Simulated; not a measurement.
# Ca2AlO2: a trial structure relaxed, part 2 of 4

Aim: relax a trial structure of Ca2AlO2 and see where it ends.

DFT PBE, scalar-relativistic, plane waves, PAW.

## Step 4: Coarse relaxation

Input file input.yaml:

```yaml
crystal:
  lattice:
    - [4.25783281, 0.0, 0.0]
    - [-2.1289164, 3.68739138, 0.0]
    - [0.0, 0.0, 5.05960963]
  atoms:
    - { symbol: Ca, position: [0.0, 0.0, 0.5] }
    - { symbol: Ca, position: [0.33333333, 0.66666667, 0.5] }
    - { symbol: Al, position: [0.66666667, 0.33333333, 0.5] }
    - { symbol: O, position: [0.0, 0.0, 0.09806805] }
    - { symbol: O, position: [0.0, 0.0, 0.90193195] }
basis:
  ecutwfc: 420
kpoints:
  mp_grid: { grid: [6, 6, 4] }
hamiltonian:
  xc: pbe
scf:
  occupations: { method: gaussian, width: 0.1 }
  lower_state_search: "off"
output:
  forces: true
  stress: true
  eigenvalues: true
relax:
  adjacent_minimum: "off"
  f_tol: 0.04
  max_steps: 70
  cell: { stress_tol: 0.4 }
```

Started as:

```sh
$ dft run input.yaml --threads 1 --pin off --max-ram 2560MiB --backend cpu --events-out ev --progress --plain --runs-dir out
```

Standard output:

```text
Warning: RAYON_NUM_THREADS=1 ignored (pool sized by the plan → 1); use --threads N
Engine: dft, aarch64-unknown-linux-gnu
Pseudopotentials: kind: paw
Pseudopotential: Ca, paw, valence charge 10, recommended cutoff 420 eV (normal), Ca.paw
Pseudopotential: Al, paw, valence charge 3, recommended cutoff 420 eV (normal), Al.paw
Pseudopotential: O, paw, valence charge 6, recommended cutoff 420 eV (normal), O.paw
Functional definition: PBE
  parameter kappa = 0.804
  parameter beta = 0.06672455060314922
  exchange = pbe_x(kappa = kappa, mu = beta*pi^2/3)
  correlation = pbe_c(beta = beta)
Crystal: 5 atoms, lattice volume = 79.437 Å³
Basis set: ecut = 420 eV, 1511 PW (Γ), exchange–correlation on 60×60×72 points (8 copies of the dense FFT grid, shifted against one another)
Bands: 23, of which v1, the nominal top of the filled ones, is band 18 counted from 1 (17 counted from 0)
Symmetry: 12 space group operations
Space group: P-6m2 (ITA 187), of the structure as read, at distance tolerance 4.3e-5 Å
k-points: 21 of 144 (time reversal used)
Non-local potential: Ca, projectors of the file, l = 0: 3, l = 1: 2, l = 2: 2
Non-local potential: Al, projectors of the file, l = 0: 2, l = 1: 2, l = 2: 1
Non-local potential: O, projectors of the file, l = 0: 2, l = 1: 2, l = 2: 1
PAW form: soft (Blöchl's): semilocal exchange-correlation on the pseudo side does not see the compensation charge
PAW one-centre angular grid: Ca, 110 points (default); XC on 64 Gauss nodes
PAW one-centre angular grid: Al, 110 points (default); XC on 64 Gauss nodes
PAW one-centre angular grid: O, 110 points (default); XC on 64 Gauss nodes
Initial density: superposition of atomic densities (neutral atoms: chi_scale 0, normalization atom), corrected by the library's trained network
Initial wavefunctions: pseudopotential atomic-orbital guess
Functional: x = pbe(κ = 0.804, μ = 0.2195149727645171), c = pbe(β = 0.06672455060314922)
SCF iter   1: F=—  HF=-5289.753530 eV  |F-HF|=—  |Δ(HF+E_count)|=         —  Δρ=2.57e-2  dr2=9.94e-1  ethr=1.77e-3  ⟨swp⟩=7.5  Hψ=2906  notcnv=0
preconditioner: auto → LDOS  [metal: Δε(μ)=0.047 eV  Ē_g=14.954 eV  σ=0.100 eV  W_gap=0.26  n_scr=20 (ndim 8)  ℏωp=22.4 eV  f_vac=0.104  D(μ)=3.12/eV (n_scr^D=22)  β→1.0]
SCF iter   2: F=—  HF=-5289.665989 eV  |F-HF|=—  |Δ(HF+E_count)|=   8.75e-2  Δρ=6.19e-3  dr2=1.51e-2  ethr=1.77e-3  ⟨swp⟩=2.3  Hψ=913  notcnv=0  defer=13
SCF iter   3: F=—  HF=-5289.678021 eV  |F-HF|=—  |Δ(HF+E_count)|=   1.20e-2  Δρ=1.53e-3  dr2=1.30e-3  ethr=4.31e-5  ⟨swp⟩=2.0  Hψ=831  notcnv=0  defer=14
SCF iter   4: F=—  HF=-5289.677976 eV  |F-HF|=—  |Δ(HF+E_count)|=   4.53e-5  Δρ=4.89e-4  dr2=2.21e-4  ethr=3.72e-6  ⟨swp⟩=2.0  Hψ=636  notcnv=0  defer=14
SCF iter   5: F=—  HF=-5289.678014 eV  |F-HF|=—  |Δ(HF+E_count)|=   3.83e-5  Δρ=1.50e-4  dr2=2.30e-5  ethr=6.31e-7  ⟨swp⟩=2.0  Hψ=559  notcnv=0  defer=14
SCF iter   6: F=—  HF=-5289.678795 eV  |F-HF|=—  |Δ(HF+E_count)|=   7.81e-4  Δρ=5.58e-5  dr2=2.92e-6  ethr=6.58e-8  ⟨swp⟩=2.0  Hψ=818  notcnv=0  defer=14
SCF iter   7: F=—  HF=-5289.678795 eV  |F-HF|=—  |Δ(HF+E_count)|=   4.97e-7  Δρ=2.03e-5  dr2=4.43e-7  ethr=8.35e-9  ⟨swp⟩=3.0  Hψ=843  notcnv=0  defer=14
SCF iter   8: F=-5289.678795 eV  HF=-5289.678795 eV  |F-HF|=1.60e-9  |Δ(HF+E_count)|=   1.62e-8  Δρ=4.69e-6  dr2=1.16e-8  ethr=2.86e-10  ⟨swp⟩=9.0  Hψ=2436  notcnv=0
SCF 1 converged in 8 iterations: F = -5289.678795 eV  dr2 = 1.16e-8
relax step   1: F+E_penalty+E_count = -5289.67879463 eV  Δ(F+E_penalty+E_count) = +0.000e0 eV  max|allowed force component| = 4.148e1 eV/Å  Δτ_max = 0.0000 Å  P = +71.127 GPa  Ω = 79.437 Å³  (8 SCF iters, dr2 threshold 1.00e-7 eV, accepted)
Crystal: 5 atoms, lattice volume = 90.173 Å³
Basis set: ecut = 420 eV, 1787 PW (Γ), exchange–correlation on 60×60×72 points (8 copies of the dense FFT grid, shifted against one another)
Initial density: handed on by an earlier stage of this run
Initial wavefunctions: those handed on with the density
SCF iter   1: F=—  HF=-5298.747827 eV  |F-HF|=—  |Δ(HF+E_count)|=         —  Δρ=6.16e-2  dr2=9.36e0  ethr=3.10e-3  ⟨swp⟩=8.8  Hψ=2605  notcnv=0
preconditioner: auto → LDOS  [metal: Δε(μ)=0.068 eV  Ē_g=14.807 eV  σ=0.100 eV  W_gap=0.37  n_scr=20 (ndim 8)  ℏωp=21.1 eV  f_vac=0.168  D(μ)=3.84/eV (n_scr^D=22)  β→1.0]
SCF iter   2: F=—  HF=-5296.605881 eV  |F-HF|=—  |Δ(HF+E_count)|=    2.14e0  Δρ=2.60e-2  dr2=7.45e-1  ethr=3.10e-3  ⟨swp⟩=3.0  Hψ=1010  notcnv=0  defer=17
SCF iter   3: F=—  HF=-5296.705503 eV  |F-HF|=—  |Δ(HF+E_count)|=   9.96e-2  Δρ=2.27e-2  dr2=4.57e-1  ethr=2.13e-3  ⟨swp⟩=2.4  Hψ=943  notcnv=0  defer=14
SCF iter   4: F=—  HF=-5296.655074 eV  |F-HF|=—  |Δ(HF+E_count)|=   5.04e-2  Δρ=5.25e-3  dr2=3.59e-2  ethr=1.31e-3  ⟨swp⟩=2.0  Hψ=791  notcnv=0  defer=14
SCF iter   5: F=—  HF=-5296.655152 eV  |F-HF|=—  |Δ(HF+E_count)|=   7.81e-5  Δρ=1.54e-3  dr2=3.83e-3  ethr=1.03e-4  ⟨swp⟩=2.0  Hψ=660  notcnv=0  defer=14
SCF iter   6: F=—  HF=-5296.654626 eV  |F-HF|=—  |Δ(HF+E_count)|=   5.25e-4  Δρ=6.34e-4  dr2=4.88e-4  ethr=1.09e-5  ⟨swp⟩=2.0  Hψ=675  notcnv=0  defer=14
SCF iter   7: F=—  HF=-5296.653880 eV  |F-HF|=—  |Δ(HF+E_count)|=   7.46e-4  Δρ=1.83e-4  dr2=3.52e-5  ethr=1.40e-6  ⟨swp⟩=3.0  Hψ=827  notcnv=0  defer=14
SCF iter   8: F=—  HF=-5296.653881 eV  |F-HF|=—  |Δ(HF+E_count)|=   3.47e-7  Δρ=5.83e-5  dr2=3.00e-6  ethr=1.01e-7  ⟨swp⟩=2.0  Hψ=680  notcnv=0  defer=14
SCF iter   9: F=—  HF=-5296.653882 eV  |F-HF|=—  |Δ(HF+E_count)|=   9.96e-7  Δρ=2.32e-5  dr2=6.23e-7  ethr=1.43e-9  ⟨swp⟩=10.2  Hψ=2731  notcnv=0
SCF iter  10: F=-5296.653881 eV  HF=-5296.653881 eV  |F-HF|=5.31e-8  |Δ(HF+E_count)|=   8.47e-8  Δρ=9.39e-6  dr2=1.03e-7  ethr=1.43e-9  ⟨swp⟩=5.0  Hψ=1837  notcnv=0
SCF 2 converged in 10 iterations: F = -5296.653881 eV  dr2 = 1.03e-7
relax step   2: F+E_penalty+E_count = -5296.65388141 eV  Δ(F+E_penalty+E_count) = -6.975e0 eV  max|allowed force component| = 4.508e0 eV/Å  Δτ_max = 0.1022 Å  P = +32.542 GPa  Ω = 90.173 Å³  energy of the carried Pulay correction = -2.177e-2 eV  (10 SCF iters, dr2 threshold 5.00e-7 eV, accepted)
Crystal: 5 atoms, lattice volume = 100.246 Å³
Basis set: ecut = 420 eV, 1967 PW (Γ), exchange–correlation on 60×60×72 points (8 copies of the dense FFT grid, shifted against one another)
SCF iter   1: F=—  HF=-5299.020720 eV  |F-HF|=—  |Δ(HF+E_count)|=         —  Δρ=3.04e-2  dr2=2.46e0  ethr=3.10e-3  ⟨swp⟩=8.2  Hψ=2414  notcnv=0
preconditioner: auto → LDOS  [metal: Δε(μ)=0.017 eV  Ē_g=7.948 eV  σ=0.100 eV  W_gap=0.09  n_scr=20 (ndim 8)  ℏωp=15.3 eV  f_vac=0.178  D(μ)=2.85/eV (n_scr^D=20)  β→1.0]
SCF iter   2: F=—  HF=-5299.017847 eV  |F-HF|=—  |Δ(HF+E_count)|=   2.87e-3  Δρ=6.14e-2  dr2=5.12e0  ethr=3.10e-3  ⟨swp⟩=2.7  Hψ=958  notcnv=0  defer=9
SCF iter   3: F=—  HF=-5298.525378 eV  |F-HF|=—  |Δ(HF+E_count)|=   4.92e-1  Δρ=1.18e-2  dr2=1.32e-1  ethr=3.10e-3  ⟨swp⟩=2.0  Hψ=918  notcnv=0  defer=13
SCF iter   4: F=—  HF=-5298.526531 eV  |F-HF|=—  |Δ(HF+E_count)|=   1.15e-3  Δρ=9.94e-3  dr2=1.70e-1  ethr=3.78e-4  ⟨swp⟩=2.0  Hψ=748  notcnv=0  defer=14
SCF iter   5: F=—  HF=-5298.507749 eV  |F-HF|=—  |Δ(HF+E_count)|=   1.88e-2  Δρ=3.64e-3  dr2=2.27e-2  ethr=3.78e-4  ⟨swp⟩=1.4  Hψ=478  notcnv=0  defer=14
SCF iter   6: F=—  HF=-5298.505937 eV  |F-HF|=—  |Δ(HF+E_count)|=   1.81e-3  Δρ=9.90e-4  dr2=1.52e-3  ethr=6.48e-5  ⟨swp⟩=1.2  Hψ=656  notcnv=0  defer=14
SCF iter   7: F=—  HF=-5298.506048 eV  |F-HF|=—  |Δ(HF+E_count)|=   1.10e-4  Δρ=6.76e-4  dr2=9.55e-4  ethr=4.34e-6  ⟨swp⟩=2.0  Hψ=518  notcnv=0  defer=14
SCF iter   8: F=—  HF=-5298.505937 eV  |F-HF|=—  |Δ(HF+E_count)|=   1.10e-4  Δρ=1.64e-4  dr2=5.88e-5  ethr=2.73e-6  ⟨swp⟩=2.0  Hψ=507  notcnv=0  defer=14
SCF iter   9: F=—  HF=-5298.505168 eV  |F-HF|=—  |Δ(HF+E_count)|=   7.69e-4  Δρ=6.80e-5  dr2=7.09e-6  ethr=1.68e-7  ⟨swp⟩=2.0  Hψ=709  notcnv=0  defer=14
SCF iter  10: F=-5298.505171 eV  HF=-5298.505170 eV  |F-HF|=1.81e-7  |Δ(HF+E_count)|=   2.57e-6  Δρ=1.70e-5  dr2=3.38e-7  ethr=1.43e-9  ⟨swp⟩=7.8  Hψ=2550  notcnv=0
SCF 3 converged in 10 iterations: F = -5298.505171 eV  dr2 = 3.38e-7
relax step   3: F+E_penalty+E_count = -5298.50517051 eV  Δ(F+E_penalty+E_count) = -1.851e0 eV  max|allowed force component| = 3.062e0 eV/Å  Δτ_max = 0.0076 Å  P = +20.678 GPa  Ω = 100.246 Å³  energy of the carried Pulay correction = -3.986e-2 eV  (10 SCF iters, dr2 threshold 5.00e-7 eV, accepted)
[... from here on, the SCF cycles and remarks between the steps are left out ...]
relax step   4: F+E_penalty+E_count = -5299.71508605 eV  Δ(F+E_penalty+E_count) = -1.210e0 eV  max|allowed force component| = 1.383e0 eV/Å  Δτ_max = 0.0131 Å  P = +10.760 GPa  Ω = 111.022 Å³  energy of the carried Pulay correction = -5.712e-2 eV  (9 SCF iters, dr2 threshold 5.00e-7 eV, accepted)
relax step   5: F+E_penalty+E_count = -5300.24411415 eV  Δ(F+E_penalty+E_count) = -5.290e-1 eV  max|allowed force component| = 6.984e-3 eV/Å  Δτ_max = 0.0126 Å  P = +2.517 GPa  Ω = 122.228 Å³  energy of the carried Pulay correction = -7.317e-2 eV  (9 SCF iters, dr2 threshold 5.00e-7 eV, accepted)
relax step   6: F+E_penalty+E_count = -5300.28130408 eV  Δ(F+E_penalty+E_count) = -3.719e-2 eV  max|allowed force component| = 2.904e-1 eV/Å  Δτ_max = 0.0032 Å  P = -0.040 GPa  Ω = 126.244 Å³  energy of the carried Pulay correction = -7.851e-2 eV  (8 SCF iters, dr2 threshold 5.00e-7 eV, accepted)
relax step   7: F+E_penalty+E_count = -5300.28226686 eV  Δ(F+E_penalty+E_count) = -9.628e-4 eV  max|allowed force component| = 2.159e-1 eV/Å  Δτ_max = 0.0008 Å  P = -0.062 GPa  Ω = 126.331 Å³  energy of the carried Pulay correction = -7.862e-2 eV  (4 SCF iters, dr2 threshold 5.00e-7 eV, accepted)
relax step   8: F+E_penalty+E_count = -5300.28310019 eV  Δ(F+E_penalty+E_count) = -8.333e-4 eV  max|allowed force component| = 9.776e-3 eV/Å  Δτ_max = 0.0025 Å  P = +0.012 GPa  Ω = 126.317 Å³  energy of the carried Pulay correction = -7.860e-2 eV  (5 SCF iters, dr2 threshold 5.00e-7 eV, accepted)
relax step   9: F+E_penalty+E_count = -5301.27804726 eV  Δ(F+E_penalty+E_count) = -9.949e-1 eV  max|allowed force component| = 8.697e-2 eV/Å  Δτ_max = 0.0000 Å  P = +7.158 GPa  Ω = 126.317 Å³  stress off target by 9.13e0 GPa  SCF on the basis re-selected at this cell (its energy is not comparable with the rows above)  (9 SCF iters)
relax step  10: F+E_penalty+E_count = -5301.72623289 eV  Δ(F+E_penalty+E_count) = -4.482e-1 eV  max|allowed force component| = 3.754e-2 eV/Å  Δτ_max = 0.0044 Å  P = +3.669 GPa  Ω = 138.246 Å³  energy of the carried Pulay correction = -2.418e-2 eV  (9 SCF iters, dr2 threshold 5.00e-7 eV, accepted)
relax step  11: F+E_penalty+E_count = -5301.89841660 eV  Δ(F+E_penalty+E_count) = -1.722e-1 eV  max|allowed force component| = 6.933e-2 eV/Å  Δτ_max = 0.0006 Å  P = +1.163 GPa  Ω = 149.582 Å³  energy of the carried Pulay correction = -5.808e-2 eV  (8 SCF iters, dr2 threshold 5.00e-7 eV, accepted)
relax step  12: F+E_penalty+E_count = -5301.90433498 eV  Δ(F+E_penalty+E_count) = -5.918e-3 eV  max|allowed force component| = 2.745e-2 eV/Å  Δτ_max = 0.0024 Å  P = +0.075 GPa  Ω = 154.514 Å³  energy of the carried Pulay correction = -7.144e-2 eV  (7 SCF iters, dr2 threshold 5.00e-7 eV, accepted)
relax step  13: F+E_penalty+E_count = -5302.03355181 eV  Δ(F+E_penalty+E_count) = -1.292e-1 eV  max|allowed force component| = 3.613e-2 eV/Å  Δτ_max = 0.0000 Å  P = +0.868 GPa  Ω = 154.514 Å³  stress off target by 1.13e0 GPa  SCF on the basis re-selected at this cell (its energy is not comparable with the rows above)  (8 SCF iters)
relax step  14: F+E_penalty+E_count = -5302.04754274 eV  Δ(F+E_penalty+E_count) = -1.399e-2 eV  max|allowed force component| = 1.525e-2 eV/Å  Δτ_max = 0.0016 Å  P = +0.274 GPa  Ω = 159.022 Å³  energy of the carried Pulay correction = -6.010e-3 eV  (7 SCF iters, dr2 threshold 5.00e-7 eV, accepted)
relax step  15: F+E_penalty+E_count = -5302.05398561 eV  Δ(F+E_penalty+E_count) = -6.443e-3 eV  max|allowed force component| = 1.470e-2 eV/Å  Δτ_max = 0.0000 Å  P = +0.291 GPa  Ω = 159.022 Å³  stress off target by 4.18e-1 GPa  SCF on the basis re-selected at this cell (its energy is not comparable with the rows above)  (5 SCF iters)
relax step  16: F+E_penalty+E_count = -5302.05393738 eV  Δ(F+E_penalty+E_count) = +4.824e-5 eV  max|allowed force component| = 2.212e-2 eV/Å  Δτ_max = 0.0008 Å  P = +0.033 GPa  Ω = 161.617 Å³  energy of the carried Pulay correction = -3.378e-3 eV  (7 SCF iters, dr2 threshold 4.37e-7 eV, accepted)
iter 1 solved again at ethr=8.98e-6 eV; its pass at ethr=3.10e-3 eV (dr2=3.14e-3 eV) is discarded
SCF iter   1: F=—  HF=-5302.056342 eV  |F-HF|=—  |Δ(HF+E_count)|=         —  Δρ=1.14e-4  dr2=3.85e-6  ethr=8.98e-6  ⟨swp⟩=2.6  Hψ=3829  notcnv=0
eigensolver tolerance schedule: the retry pair's looser diagonalisation over-reported the residual by 816.03 of it (diagonalisation noise at an unbounded share of the residual, at the tolerance the schedule requests for it); recorded, not acted on — ethr = c·dr2/N_el stays at c = 1.0e-1
preconditioner: auto → LDOS  [metal: Δε(μ)=0.042 eV  Ē_g=4.791 eV  σ=0.100 eV  W_gap=0.23  n_scr=20 (ndim 8)  ℏωp=11.3 eV  f_vac=0.216  D(μ)=4.49/eV (n_scr^D=26)  β→1.0]
SCF iter   2: F=—  HF=-5302.057405 eV  |F-HF|=—  |Δ(HF+E_count)|=   1.06e-3  Δρ=5.23e-5  dr2=3.73e-6  ethr=1.10e-8  ⟨swp⟩=2.5  Hψ=909  notcnv=0
SCF iter   3: F=—  HF=-5302.057404 eV  |F-HF|=—  |Δ(HF+E_count)|=   7.49e-7  Δρ=1.16e-5  dr2=1.54e-7  ethr=1.07e-8  ⟨swp⟩=2.0  Hψ=606  notcnv=0
SCF iter   4: F=—  HF=-5302.057405 eV  |F-HF|=—  |Δ(HF+E_count)|=   6.86e-7  Δρ=2.52e-6  dr2=8.18e-9  ethr=4.39e-10  ⟨swp⟩=2.0  Hψ=668  notcnv=0
SCF iter   5: F=-5302.057405 eV  HF=-5302.057405 eV  |F-HF|=8.70e-10  |Δ(HF+E_count)|=  4.97e-10  Δρ=7.18e-7  dr2=1.11e-9  ethr=9.14e-12  ⟨swp⟩=5.6  Hψ=1952  notcnv=0
SCF 17 converged in 5 iterations: F = -5302.057405 eV  dr2 = 1.11e-9
relax step  17: F+E_penalty+E_count = -5302.05740511 eV  Δ(F+E_penalty+E_count) = -3.468e-3 eV  max|allowed force component| = 2.292e-2 eV/Å  Δτ_max = 0.0000 Å  P = +0.044 GPa  Ω = 161.617 Å³  stress off target by 1.14e-1 GPa  SCF on the basis re-selected at this cell (its energy is not comparable with the rows above)  (5 SCF iters)
basis re-selected at this cell: Δ(F+E_penalty+E_count) = -3.468e-3 eV, ΔP = +0.010 GPa vs the last step (what re-selecting the basis moved, of the pressure what is left beyond the Pulay correction that the steps carried, after the strain that the cell walked since its last selection, with what the two solves' SCF thresholds leave and, on support functions, any second-order correction that the steps lacked; it is no measure of the basis error at this ecutwfc). This SCF's stress stands 1.14e-1 GPa from its target on what of the cell is left free (relax.cell.stress_tol is 4.00e-1 GPa) and its largest allowed force component is 2.29e-2 eV/Å (relax.f_tol is 4.00e-2 eV/Å): within both
SCF converged after 5 iterations
Free energy (F): -5302.057405 eV
Harris-Foulkes:  -5302.057405 eV  (|F-HF|=8.70e-10)
Internal energy: -5302.034951 eV  (E = F + TS)
E sigma→0 (E₀):  -5302.046178 eV
Entropy (-TS):   -0.022454 eV (-4.491 meV/atom)
Fermi energy:    2.748223 eV
--- Per-component energies (eV) ---
  E_band       = -461.085357
  E_kinetic    = 920.400908
  E_local      = -3467.562854  (includes V_loc(G=0)·N_el)
  E_nonlocal   = 235.603756
  E_hartree    = 1302.837300
  E_xc         = -456.683257
  E_vxc        = -552.629408  (∫ρ·V_xc dr)
  E_paw        = -2498.789290  (= ΣΔE_a)
  E_vpaw       = -202.577292  (= ΣTr[D̂ρ^β])
  E_aug_tail   = 0.004642  (compensation charges beyond the density's cutoff)
  E_ewald      = -1337.846157
  E_smearing   = -0.022454  (= −TS)
  E_closure    = -0.000000  (closes the sum)
  Σ components = -5302.057405   (vs F -5302.057405, Δ=0.00e0)
--- Forces (eV/Å), atoms counted from 1 ---
  atom   1  Ca    -0.00000000    -0.00000000    -0.00000000
  atom   2  Ca     0.00000000     0.00000000     0.00000000
  atom   3  Al    -0.00000000    -0.00000000    -0.00000000
  atom   4  O     -0.00000000    -0.00000000    -0.02292113
  atom   5  O     -0.00000000    -0.00000000     0.02292113
  max |Σ_I F_I| component: 4.63e-17 eV/Å
--- Stress (GPa, compression-positive) ---
        0.008410       0.000000       0.000000
        0.000000       0.008410       0.000000
        0.000000       0.000000       0.114149
  P = ⅓ Tr σ = 0.0437 GPa (0.437 kbar)
--- Band table (eV; the first three rows and the last of 21) ---
  k-point 0: bands = ["-39.7823", "-37.3258", "-20.8837", "-20.7188", "-20.7188", "-19.9591", "-18.7373", "-18.4718", "-18.4718", "-11.2389", "-4.7257", "-2.3167", "-2.3167", "-2.0349", "1.7593", "1.7593", "2.4400", "2.4400", "3.9553", "4.0458", "4.9516", "4.9516", "4.9668"]
  k-point 1: bands = ["-39.7823", "-37.3257", "-20.8843", "-20.7188", "-20.7188", "-20.1932", "-18.4715", "-18.4715", "-18.3445", "-11.6978", "-4.1331", "-2.3729", "-2.3729", "-1.9945", "1.8514", "1.8514", "2.5722", "2.5722", "3.1901", "4.6277", "4.8771", "4.8771", "5.0765"]
  k-point 2: bands = ["-39.7823", "-37.3255", "-20.8850", "-20.7188", "-20.7188", "-20.3583", "-18.4712", "-18.4712", "-18.0025", "-12.1352", "-3.5359", "-2.4266", "-2.4266", "-1.9659", "1.9287", "1.9287", "2.7300", "2.7300", "2.8028", "4.8104", "4.8104", "4.9497", "5.1393"]
  k-point 20: bands = ["-39.7821", "-37.3258", "-20.8840", "-20.7222", "-20.7145", "-20.3590", "-18.4778", "-18.4684", "-18.0026", "-12.1337", "-3.5298", "-2.4721", "-2.4595", "-1.4473", "1.2273", "2.0804", "2.2493", "2.7983", "3.1997", "4.2828", "4.5560", "4.7042", "5.0767"]
--- Relaxed structure (13 steps of the walk, 13 accepted, 4 SCFs on fresh bases) ---
  F+E_penalty+E_count = -5302.05740511 eV   max|allowed force component| = 2.292e-2 eV/Å   (the final SCF, on the basis selected at the relaxed cell)
  cell:  # Å, volume = 161.6172 Å³
    - [5.799892423730961, -3.932246098367793e-9, -3.6134951389583875e-17]
    - [-2.8999462084600554, 5.022854180134035, 1.8067475673575184e-17]
    - [-4.293939103583549e-17, 2.3140392542579916e-34, 5.547752354947528]
  atoms:
    - { symbol: Ca, position: [0.0, 7.151177649906864e-34, 0.5] }
    - { symbol: Ca, position: [0.33333333333333326, 0.6666666666666667, 0.5] }
    - { symbol: Al, position: [0.6666666666666666, 0.33333333333333337, 0.5] }
    - { symbol: O, position: [-5.527623995115122e-19, -4.327419561917529e-28, 0.12320723000274128] }
    - { symbol: O, position: [5.527623995115118e-19, 4.327414909081917e-28, 0.8767927699972587] }
```

It took 1.9 min on 1 thread of Arm Neoverse V1, shared host; peak memory 0.38 GiB.

The steps of the relaxation:

```
step  energy from step 1 (eV/cell)  largest force component (eV/Å)  pressure (GPa)  volume (Å³)
   1                        0.0000                         41.4840           71.13        79.44
   2                       -6.9751                          4.5085           32.54        90.17
   3                       -8.8264                          3.0623           20.68       100.25
   4                      -10.0363                          1.3835           10.76       111.02
   5                      -10.5653                          0.0070            2.52       122.23
   6                      -10.6025                          0.2904           -0.04       126.24
   7                      -10.6035                          0.2159           -0.06       126.33
   8                      -10.6043                          0.0098            0.01       126.32
   9                      -11.5993                          0.0870            7.16       126.32
  10                      -12.0474                          0.0375            3.67       138.25
  11                      -12.2196                          0.0693            1.16       149.58
  12                      -12.2255                          0.0275            0.07       154.51
  13                      -12.3548                          0.0361            0.87       154.51
  14                      -12.3687                          0.0152            0.27       159.02
  15                      -12.3752                          0.0147            0.29       159.02
  16                      -12.3751                          0.0221            0.03       161.62
  17                      -12.3786                          0.0229            0.04       161.62
```

Step 1 is the start. Steps 9, 13, 15, 17 each repeat the geometry before them on a plane-wave basis chosen anew, so the energy can jump there without any move.

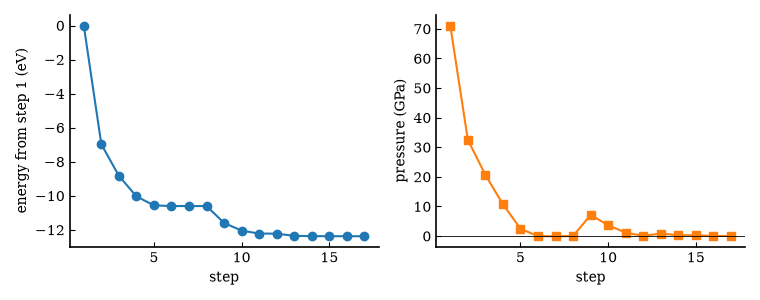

Energy and pressure along the relaxation.

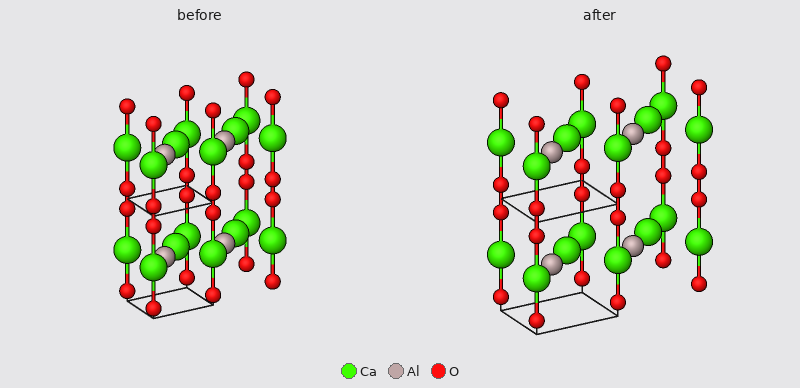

Before and after, at one scale.

|  | before | after | change |
| --- | --- | --- | --- |
| a (Å) | 4.258 | 5.800 | +36.2 % |
| b (Å) | 4.258 | 5.800 | +36.2 % |
| c (Å) | 5.060 | 5.548 | +9.6 % |
| volume (Å³/atom) | 15.89 | 32.32 | +103.5 % |
| shortest distance (Å) | 0.992 | 1.367 | +37.8 % |
| space group (0.01 Å) | P-6m2 | P-6m2 | same |

The run keeps the 12 symmetry operations of the start, so it could not have lowered the symmetry.

(Part 2 of 4 ends here.)
